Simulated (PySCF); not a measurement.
# C₄H₇Ga: NMR shifts at several levels of theory, part 2 of 2

PySCF 2.14.0. Atoms count from 0. Earlier steps stand in the parts before.

## (9) NMR shieldings: wB97X-D/pcSseg-1

What the job is given:

```
{"job": {"kind": "nmr", "xc": "wB97X-D", "basis": "pcSseg-1", "pop": false}, "charge": 0, "multiplicity": 1}
C     -2.602437    -0.506750     0.325953
C     -1.257500     0.007260     0.118699
C     -0.141314     0.451127    -0.060057
C      1.211053     0.929371    -0.250410
Ga     2.613243    -0.350140     0.345857
H     -3.229562    -0.361228    -0.568172
H     -2.594244    -1.584627     0.555074
H     -3.098993     0.006243     1.164991
H      1.415268     1.161886    -1.311530
H      1.388005     1.874463     0.295383
H      4.119948     0.061194     0.133794
H      2.216440    -1.717130     1.006229
```

With the program's defaults for keys left out, this is: GIAO wB97X-D/pcSseg-1 NMR shielding, non-relativistic, gas phase.

Log:

```text
coarse grid: 45440 points
cycle   1  E = -2081.1235811777  dE = -8.732e-02  |g| = 9.055e-01  |ddm| = 3.649e+00
cycle   2  E = -2081.1331799830  dE = -9.599e-03  |g| = 8.923e-01  |ddm| = 1.061e+00
cycle   3  E = -2081.1996466535  dE = -6.647e-02  |g| = 6.630e-02  |ddm| = 4.416e-01
cycle   4  E = -2081.2001139357  dE = -4.673e-04  |g| = 1.783e-02  |ddm| = 6.740e-02
cycle   5  E = -2081.2002053713  dE = -9.144e-05  |g| = 5.271e-03  |ddm| = 2.576e-02
cycle   6  E = -2081.2002109038  dE = -5.532e-06  |g| = 3.886e-03  |ddm| = 9.127e-03
cycle   7  E = -2081.2002146691  dE = -3.765e-06  |g| = 4.319e-04  |ddm| = 3.466e-03
final grid: 95728 points
cycle   8  E = -2081.2002941474  dE = -1.296e-06  |g| = 7.678e-04  |ddm| = 4.064e-03
cycle   9  E = -2081.2002941583  dE = -1.094e-08  |g| = 7.596e-04  |ddm| = 9.907e-04
cycle  10  E = -2081.2002942542  dE = -9.589e-08  |g| = 1.482e-04  |ddm| = 4.848e-04
cycle  11  E = -2081.2002942590  dE = -4.793e-09  |g| = 5.283e-05  |ddm| = 1.481e-04
cycle  12  E = -2081.2002942598  dE = -7.899e-10  |g| = 1.642e-05  |ddm| = 6.506e-05
converged SCF energy = -2081.2002942598

GIAO shielding tensors (ppm)
atom      isotropic    diamagn.    paramagn.     s11        s22        s33       span
  0 C      179.662     251.026     -71.364    172.335    172.794    193.857     21.522
  1 C      106.163     267.999    -161.836     16.878     31.995    269.617    252.739
  2 C      100.911     260.677    -159.765      4.309     21.738    276.686    272.377
  3 C      174.978     257.527     -82.549    156.123    182.776    186.034     29.911
  4 Ga    1070.629    2636.648   -1566.019    839.322    992.399   1380.165    540.843
  5 H       29.600      27.991       1.609     24.543     27.751     36.506     11.962
  6 H       29.553      29.398       0.156     24.378     28.060     36.222     11.844
  7 H       29.600      27.893       1.708     24.651     27.759     36.392     11.741
  8 H       29.765      29.962      -0.197     24.225     29.067     36.003     11.778
  9 H       29.835      29.446       0.389     24.303     29.099     36.104     11.801
 10 H       25.183      27.206      -2.023     19.893     21.317     34.337     14.444
 11 H       25.118      27.789      -2.671     20.716     21.413     33.224     12.508
```

It took 16 s on 1 thread of Arm Neoverse V2, shared host; peak memory 0.87 GiB.

This run: δ C2 83.6, C1 78.4, C3 9.6, C0 4.9, H10 6.23, H5 1.80 ppm (means over like atoms).

## (10) NMR shieldings: LC-wPBE/pcSseg-1

Same as in step 9 but for these lines:

```diff
@@ -1,2 +1,2 @@
-{"job": {"kind": "nmr", "xc": "wB97X-D", "basis": "pcSseg-1", "pop": false}, "charge": 0, "multiplicity": 1}
+{"job": {"kind": "nmr", "xc": "LC-wPBE", "basis": "pcSseg-1", "pop": false}, "charge": 0, "multiplicity": 1}
 C     -2.602437    -0.506750     0.325953
```

With the program's defaults for keys left out, this is: GIAO LC-wPBE/pcSseg-1 NMR shielding, non-relativistic, gas phase.

Log:

```text
coarse grid: 45440 points
cycle   1  E = -2080.7481866854  dE = -3.492e-02  |g| = 9.973e-01  |ddm| = 3.572e+00
cycle   2  E = -2080.7647023125  dE = -1.652e-02  |g| = 9.642e-01  |ddm| = 1.046e+00
cycle   3  E = -2080.8354398405  dE = -7.074e-02  |g| = 6.855e-02  |ddm| = 4.353e-01
cycle   4  E = -2080.8361449030  dE = -7.051e-04  |g| = 1.658e-02  |ddm| = 8.586e-02
cycle   5  E = -2080.8362365502  dE = -9.165e-05  |g| = 4.872e-03  |ddm| = 2.578e-02
cycle   6  E = -2080.8362457759  dE = -9.226e-06  |g| = 1.757e-03  |ddm| = 1.090e-02
final grid: 95728 points
cycle   7  E = -2080.8362646837  dE = -8.023e-08  |g| = 2.170e-03  |ddm| = 3.564e-03
cycle   8  E = -2080.8362640921  dE =  5.916e-07  |g| = 2.749e-03  |ddm| = 2.988e-03
cycle   9  E = -2080.8362657513  dE = -1.659e-06  |g| = 1.562e-04  |ddm| = 1.664e-03
cycle  10  E = -2080.8362657585  dE = -7.256e-09  |g| = 4.162e-05  |ddm| = 1.685e-04
cycle  11  E = -2080.8362657602  dE = -1.673e-09  |g| = 2.386e-05  |ddm| = 1.697e-04
cycle  12  E = -2080.8362657603  dE = -1.205e-10  |g| = 5.285e-06  |ddm| = 3.147e-05
converged SCF energy = -2080.8362657603

GIAO shielding tensors (ppm)
atom      isotropic    diamagn.    paramagn.     s11        s22        s33       span
  0 C      184.414     250.594     -66.180    177.606    177.946    197.691     20.085
  1 C      106.493     267.007    -160.513     16.288     31.165    272.027    255.739
  2 C      101.265     260.674    -159.409      4.368     21.104    278.323    273.955
  3 C      181.824     256.833     -75.009    163.870    189.911    191.691     27.821
  4 Ga    1083.625    2636.000   -1552.376    871.434   1005.112   1374.327    502.893
  5 H       29.648      27.983       1.665     24.520     27.698     36.727     12.207
  6 H       29.610      29.327       0.283     24.373     28.018     36.438     12.065
  7 H       29.650      27.904       1.746     24.622     27.710     36.617     11.995
  8 H       29.900      29.976      -0.076     24.237     28.956     36.507     12.270
  9 H       29.968      29.499       0.469     24.317     28.982     36.605     12.287
 10 H       25.382      27.064      -1.683     20.065     21.411     34.668     14.603
 11 H       25.281      27.605      -2.324     20.933     21.377     33.533     12.600
```

Run time: 20 s. Hardware: 1 thread of Arm Neoverse V2, shared host; peak memory 0.84 GiB.

In short: δ C2 87.3, C1 82.1, C3 6.7, C0 4.1, H10 5.99, H5 1.69 ppm (means over like atoms).

## (11) NMR shieldings: PBE0/6-31G

Same as in step 10 but for these lines:

```diff
@@ -1,2 +1,2 @@
-{"job": {"kind": "nmr", "xc": "LC-wPBE", "basis": "pcSseg-1", "pop": false}, "charge": 0, "multiplicity": 1}
+{"job": {"kind": "nmr", "xc": "PBE0", "basis": "6-31G", "pop": true}, "charge": 0, "multiplicity": 1}
 C     -2.602437    -0.506750     0.325953
```

Method: GIAO PBE0/6-31G NMR shielding, non-relativistic, gas phase.

Log:

```text
coarse grid: 45440 points
cycle   1  E = -2080.5424267503  dE = -1.013e-01  |g| = 3.336e-01  |ddm| = 3.271e+00
cycle   2  E = -2080.5469689799  dE = -4.542e-03  |g| = 3.244e-01  |ddm| = 8.634e-01
cycle   3  E = -2080.5780656792  dE = -3.110e-02  |g| = 4.448e-02  |ddm| = 5.226e-01
cycle   4  E = -2080.5782254725  dE = -1.598e-04  |g| = 3.582e-02  |ddm| = 8.377e-02
cycle   5  E = -2080.5785330618  dE = -3.076e-04  |g| = 1.071e-02  |ddm| = 4.440e-02
cycle   6  E = -2080.5785595533  dE = -2.649e-05  |g| = 1.146e-03  |ddm| = 1.132e-02
cycle   7  E = -2080.5785599577  dE = -4.043e-07  |g| = 1.432e-04  |ddm| = 2.246e-03
final grid: 95728 points
cycle   8  E = -2080.5786118110  dE = -6.897e-09  |g| = 1.414e-04  |ddm| = 1.291e-03
cycle   9  E = -2080.5786118055  dE =  5.426e-09  |g| = 2.062e-04  |ddm| = 3.333e-04
cycle  10  E = -2080.5786118149  dE = -9.381e-09  |g| = 5.555e-05  |ddm| = 2.301e-04
cycle  11  E = -2080.5786118157  dE = -7.844e-10  |g| = 4.337e-06  |ddm| = 6.116e-05
converged SCF energy = -2080.5786118157

GIAO shielding tensors (ppm)
atom      isotropic    diamagn.    paramagn.     s11        s22        s33       span
  0 C      192.911     246.388     -53.477    185.409    185.776    207.549     22.141
  1 C      128.966     271.857    -142.891     50.678     64.097    272.124    221.446
  2 C      123.475     269.401    -145.927     39.972     52.906    277.546    237.574
  3 C      185.212     244.849     -59.637    166.946    192.953    195.736     28.790
  4 Ga    1500.250    2632.689   -1132.439   1326.524   1482.404   1691.822    365.298
  5 H       30.838      28.056       2.782     25.960     29.111     37.444     11.485
  6 H       30.750      28.840       1.910     25.659     29.297     37.294     11.635
  7 H       30.836      28.034       2.802     26.070     29.094     37.343     11.273
  8 H       31.066      28.870       2.196     25.523     30.118     37.559     12.036
  9 H       31.146      28.744       2.402     25.608     30.162     37.669     12.062
 10 H       25.373      28.219      -2.846     19.351     22.468     34.300     14.949
 11 H       25.269      28.822      -3.553     20.060     22.406     33.341     13.281
```

Run time: 7.3 s. Hardware: 1 thread of Arm Neoverse V2, shared host; peak memory 0.47 GiB.

In short: δ C2 76.1, C1 70.6, C3 14.3, C0 6.6, H10 7.29, H5 1.80 ppm (means over like atoms).

## (12) Run by run: NMR shifts

Shifts (ppm) of some atoms, chosen among heavy atoms and hydrogens apart, means over like atoms, with basis size and wall time:

```
               run    C2    C1    C3   C0   H10    H8  Ga4  functions   time
     PBE0/pcSseg-1  83.0  78.2  11.1  5.1  6.28  1.71  619        144   12 s
 mPW1PW91/pcSseg-1  82.8  78.0  11.0  5.4  6.24  1.70  615        144   12 s
     WP04/pcSseg-1  77.8  72.9  11.4  7.6  5.36  1.58  525        144   12 s
    B97-2/pcSseg-1  80.4  75.7  11.0  5.8  6.17  1.71  600        144   11 s
BHandHLYP/pcSseg-1  83.6  78.0   7.9  4.2  5.93  1.52  577        144   11 s
CAM-B3LYP/pcSseg-1  84.3  78.7  10.2  3.7  6.28  1.57  654        144   16 s
  wB97X-D/pcSseg-1  83.6  78.4   9.6  4.9  6.23  1.58  644        144   16 s
  LC-wPBE/pcSseg-1  87.3  82.1   6.7  4.1  5.99  1.39  623        144   20 s
        PBE0/6-31G  76.1  70.6  14.3  6.6  7.29  1.51  542         77  7.3 s
```

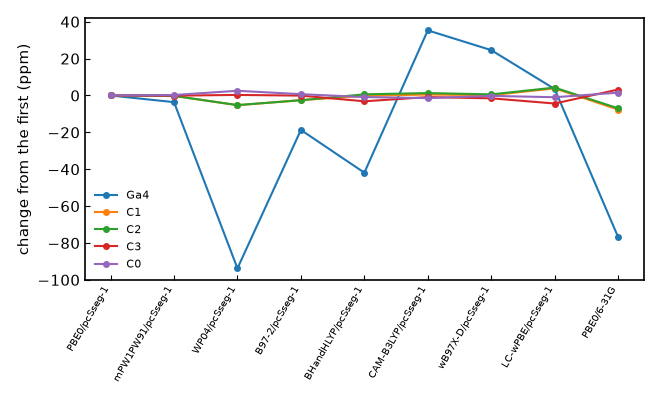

How five of the tabulated atoms move from run to run.

## (13) Outcome

The summary covers parts 1 to 2.

| quantity | value |
| --- | --- |
| point group | C1 |
| rotational constants (main isotopes) | 12.00, 1.07, 1.00 GHz |
| ¹³C shifts against TMS (PBE0/pcSseg-1) | 83.0, 78.2, 11.1, 5.1 ppm |
| ¹H shifts against TMS (PBE0/pcSseg-1, means over atoms taken as alike) | 6.28, 1.86, 1.71 ppm |
| ⁷¹Ga shifts against GaH4- (PBE0/pcSseg-1) | 619 ppm |
| range of the shift of Ga4 | 525 to 654 ppm |

In words: Single values in the summary come from the first run of each kind that ended normally (PBE0/pcSseg-1), which need not be the best level. Over 5 steps the energy fell by 0.216 eV; of the close pairs, C2–C3 changed most, 1.498 to 1.447 Å. At PBE0/pcSseg-1: Shielding is most anisotropic at Ga4 (span 513 ppm, paramagnetic term -1545 ppm). Across the 9 runs the shift of Ga4 moves most, between 525 (WP04/pcSseg-1) and 654 ppm (CAM-B3LYP/pcSseg-1). Part of that comes from the computed reference. Spin-orbit coupling is left out, which matters for shieldings and couplings at and beside the heavy atoms.
